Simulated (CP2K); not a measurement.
# C2H7Al (SMILES [CH3][AlH][CH3]): PM6

Aim: the vertical singlet–triplet gap of C2H7Al at PM6, from 2 runs. 

Program for the calculation: CP2K 2026.2.

4 further runs of the same task are left out: 4 set aside as unsound or not needed.

## 1. The molecule

C2H7Al has 10 atoms, charge 0, and is taken as a singlet. SMILES: `[CH3][AlH][CH3]`. The shape is that of a PBE0-D4/def2-TZVP optimisation.

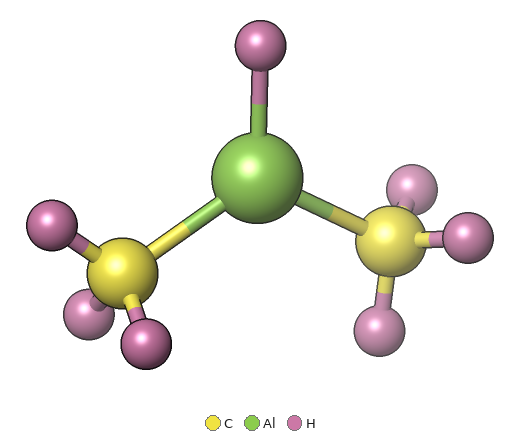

Viewed from a chosen angle; carbon yellow, aluminium green, hydrogen pink.

## 2. Energy and gradient at PM6

The input, calc.inp:

```
&FORCE_EVAL
   METHOD Quickstep
   &DFT
      CHARGE 0
      MULTIPLICITY 1
      &QS
         METHOD PM6
         EPS_DEFAULT 1.0E-10
         &SE
            &COULOMB
               CUTOFF [angstrom] 50
               RC_RANGE [angstrom] 0
            &END COULOMB
            &EXCHANGE
               CUTOFF [angstrom] 50
               RC_RANGE [angstrom] 0
            &END EXCHANGE
         &END SE
      &END QS
      &POISSON
         PERIODIC NONE
         POISSON_SOLVER ANALYTIC
      &END POISSON
      &SCF
         SCF_GUESS ATOMIC
         EPS_SCF 1.0E-07
         MAX_SCF 80
         ADDED_MOS 4
         &DIAGONALIZATION
            ALGORITHM STANDARD
         &END DIAGONALIZATION
         &MIXING
            METHOD DIRECT_P_MIXING
            ALPHA 0.4
         &END MIXING
      &END SCF
      &PRINT
         &MOMENTS
            PERIODIC F
            REFERENCE COM
            MAX_MOMENT 1
         &END MOMENTS
         &MO ON
            ENERGIES T
            OCCUPATION_NUMBERS T
            NDIGITS 6
            &EACH
               QS_SCF 0
            &END EACH
            ADD_LAST NUMERIC
         &END MO
         &HIRSHFELD OFF
         &END HIRSHFELD
      &END PRINT
   &END DFT
   &SUBSYS
      &CELL
         ABC [angstrom] 15.8 15.7 15.6
         PERIODIC NONE
      &END CELL
      &COORD
         C      6.829750     8.902200     6.996600
         Al     8.545650     8.000400     7.243500
         C      8.952750     7.029600     8.889600
         H      5.994850     8.211800     7.158700
         H      6.711850     9.347100     6.006100
         H      6.708550     9.702300     7.736300
         H      9.654550     8.057400     6.098700
         H      8.117850     6.998600     9.593900
         H      9.250750     5.997700     8.674200
         H      9.805150     7.487700     9.404400
      &END COORD
   &END SUBSYS
   &PRINT
      &FORCES ON
      &END FORCES
   &END PRINT
&END FORCE_EVAL
&GLOBAL
   PROJECT calc
   RUN_TYPE ENERGY_FORCE
   PRINT_LEVEL MEDIUM
&END GLOBAL
```

On the command line:

```
$ OMP_NUM_THREADS=1 cp2k.psmp -i calc.inp -o calc.out
```

Standard output:

```text
CP2K| version string:                                       CP2K version 2026.2
[...]
 GLOBAL| Method name                                                        CP2K
[...]
 GLOBAL| Run type                                                   ENERGY_FORCE
[...]
                             - Atoms:                                         10
[...]
                             - Spherical basis functions:                     24
[...]
 Number of electrons:                                                         18
[...]
     1 P_Mix/Diag. 0.40E+00    0.0     0.77055987        -8.7824953119 -8.78E+00
[...]
    16 DIIS/Diag.  0.58E-07    0.0     0.00000006       -14.3560189563 -6.39E-14
  *** SCF run converged in    16 steps ***
  Core-core repulsion energy [eV]:                            800.73892520699860
  Core Hamiltonian energy [eV]:                              -629.53578598897900
  Two-electron integral energy [eV]:                        -1123.70056338043810
  Electronic energy [eV]:                                   -1191.38606767919805
  Total energy [eV]:                                         -390.64714247219956
  Atomic reference energy [eV]:                               391.27738040606710
  Heat of formation [kcal/mol]:                                14.53363317092596
[...]
 SE_DIPOLE| Moment [Debye]          0.11221218       0.01119120      -0.20326833
 SE_DIPOLE| Derivative [a.u.]       0.00000000       0.00000000       0.00000000
 ENERGY| Total FORCE_EVAL ( QS ) energy [hartree]            -14.356018956311861
 FORCES| Atomic forces [hartree/bohr]
 FORCES|   Atom     x               y               z               |f|
 FORCES|      1 -5.22687334E-03  1.99800971E-03  2.70203129E-03   6.21395372E-03
 FORCES|      2  5.74908918E-03  6.56985564E-04 -7.20495288E-03   9.24094165E-03
 FORCES|      3  2.96195528E-03 -2.87909418E-03  4.64591007E-03   6.21665849E-03
 FORCES|      4  3.46578140E-03 -1.58561760E-03 -3.60602552E-04   3.82829702E-03
 FORCES|      5  4.34180516E-03 -2.51247398E-03  5.07965232E-04   5.04200617E-03
 FORCES|      6  3.13741085E-03 -1.50681040E-03 -2.82828342E-04   3.49196453E-03
 FORCES|      7 -1.00075434E-02 -3.69869902E-04  9.82083849E-03   1.40262824E-02
 FORCES|      8 -8.93975011E-04  2.29299882E-03 -4.30429900E-03   4.95822799E-03
 FORCES|      9 -1.91904799E-03  1.84809203E-03 -2.96302221E-03   3.98468191E-03
 FORCES|     10 -1.60860211E-03  2.05777994E-03 -2.56104010E-03   3.65800292E-03
 FORCES| Sum    -1.80411242E-16 -3.81639165E-17  2.48065457E-16
 FORCES| Total atomic force                                       3.09097350E-16
[...]
```

Wall time 0.46 s (1 thread of Arm Neoverse N1, shared host); peak memory 0.14 GiB.

## 3. The triplet at the same level

The input, job.inp:

```
&FORCE_EVAL
    METHOD Quickstep
    &DFT
        CHARGE 0
        MULTIPLICITY 3
        SPIN_POLARIZED T
        &QS
            METHOD PM6
            EPS_DEFAULT 1.0E-10
            &SE
                &COULOMB
                    CUTOFF [angstrom] 50
                    RC_RANGE [angstrom] 0
                &END
                &EXCHANGE
                    CUTOFF [angstrom] 50
                    RC_RANGE [angstrom] 0
                &END
            &END
        &END
        &POISSON
            PERIODIC NONE
            POISSON_SOLVER ANALYTIC
        &END
        &SCF
            SCF_GUESS ATOMIC
            EPS_SCF 1.0E-07
            MAX_SCF 40
            &OT ON
                MINIMIZER DIIS
                PRECONDITIONER FULL_SINGLE_INVERSE
            &END
            &OUTER_SCF
                EPS_SCF 1.0E-07
                MAX_SCF 5
            &END
        &END
        &PRINT
            &MOMENTS
                PERIODIC F
                REFERENCE COM
                MAX_MOMENT 1
            &END
            &MO_CUBES
                NLUMO 5
                NHOMO -1
                WRITE_CUBE F
            &END
            &HIRSHFELD OFF
            &END
        &END
    &END
    &SUBSYS
        &CELL
            ABC [angstrom] 15.8 15.7 15.6
            PERIODIC NONE
        &END
        &COORD
            C      6.829750     8.902200     6.996600
            Al     8.545650     8.000400     7.243500
            C      8.952750     7.029600     8.889600
            H      5.994850     8.211800     7.158700
            H      6.711850     9.347100     6.006100
            H      6.708550     9.702300     7.736300
            H      9.654550     8.057400     6.098700
            H      8.117850     6.998600     9.593900
            H      9.250750     5.997700     8.674200
            H      9.805150     7.487700     9.404400
        &END
    &END
    &PRINT
        &FORCES ON
        &END
    &END
&END
&GLOBAL
    PROJECT_NAME job
    RUN_TYPE ENERGY_FORCE
    PRINT_LEVEL MEDIUM
&END
```

On the command line:

```
$ OMP_NUM_THREADS=1 cp2k.psmp job.inp > job.out
```

Standard output:

```text
CP2K| version string:                                       CP2K version 2026.2
[...]
 GLOBAL| Method name                                                        CP2K
[...]
 GLOBAL| Run type                                                   ENERGY_FORCE
[...]
                             - Atoms:                                         10
[...]
                             - Spherical basis functions:                     24
[...]
 Number of electrons:                                                         10
[...]
     1 OT DIIS     0.80E-01    0.0     0.14414518       -10.3532027142 -1.04E+01
[...]
    39 OT DIIS     0.80E-01    0.0     0.00000009       -14.1383030219 -4.04E-12
  *** SCF run converged in    39 steps ***
  Core-core repulsion energy [eV]:                            800.73892520699860
  Core Hamiltonian energy [eV]:                              -620.87297666665279
  Two-electron integral energy [eV]:                        -1129.17747830171061
  Electronic energy [eV]:                                   -1185.46171581750809
  Total energy [eV]:                                         -384.72279061050949
  Atomic reference energy [eV]:                               391.27738040606710
  Heat of formation [kcal/mol]:                               151.15244347471295
[...]
 SE_DIPOLE| Moment [Debye]         -1.17883582      -0.08398564       1.11273565
 SE_DIPOLE| Derivative [a.u.]       0.00000000       0.00000000       0.00000000
 *** WARNING in qs_scf_post_se.F:140 :: Printing of MO cube files not ***
 *** implemented for Semi-Empirical method.                           ***
 ENERGY| Total FORCE_EVAL ( QS ) energy [hartree]            -14.138303021947241
 FORCES| Atomic forces [hartree/bohr]
 FORCES|   Atom     x               y               z               |f|
 FORCES|      1 -1.42650924E-02  1.67237658E-02 -1.51749072E-02   2.67105787E-02
 FORCES|      2 -6.90674561E-02 -3.79433980E-03  6.51187028E-02   9.50008208E-02
 FORCES|      3  3.05792223E-02 -1.66090154E-02  1.09750664E-02   3.64883586E-02
 FORCES|      4  5.86173702E-03 -7.19348353E-03 -1.07224365E-03   9.34108520E-03
 FORCES|      5  1.67416520E-03 -1.06106247E-03 -5.03347020E-04   2.04500389E-03
 FORCES|      6  7.50475689E-03 -2.96740878E-05  1.44942900E-03   7.64350057E-03
 FORCES|      7  4.75549324E-02  2.83325432E-03 -4.85812305E-02   6.80414204E-02
 FORCES|      8 -6.94928913E-03  6.87438688E-03 -9.57793651E-03   1.36852725E-02
 FORCES|      9 -2.22217485E-03 -4.47129103E-04 -2.11795140E-03   3.10220948E-03
 FORCES|     10 -6.70801359E-04  2.70329744E-03 -5.15581879E-04   2.83259884E-03
 FORCES| Sum     1.38777878E-17  2.01227923E-16  1.00613962E-16
 FORCES| Total atomic force                                       2.25407274E-16
[...]
```

It took 2.1 s on 1 thread of Arm Neoverse N1, shared host; peak memory 0.14 GiB.

## 4. What came out

Level: PM6.

| quantity | value |
| --- | --- |
| singlet: total energy | -14.35602 Eh |
| singlet: dipole moment | 0.23 D |
| singlet: HOMO energy | -10.69 eV |
| singlet: LUMO energy | 1.64 eV |
| singlet: HOMO–LUMO gap | 12.32 eV |
| singlet: heat of formation at this unrelaxed shape | 14.5 kcal/mol |
| singlet: largest force on an atom | 0.721 eV/Å |
| triplet: total energy | -14.13830 Eh |
| triplet: dipole moment | 1.62 D |
| triplet: heat of formation at this unrelaxed shape | 151.2 kcal/mol |
| triplet: largest force on an atom | 4.885 eV/Å |
| vertical energy of the triplet above the singlet | 5.924 eV |

**Reading.** At this shape the triplet lies 5.92 eV (572 kJ/mol) above the singlet. The largest force (singlet) is 0.72 eV/Å: the shape isn't a stationary point for this species at this level.
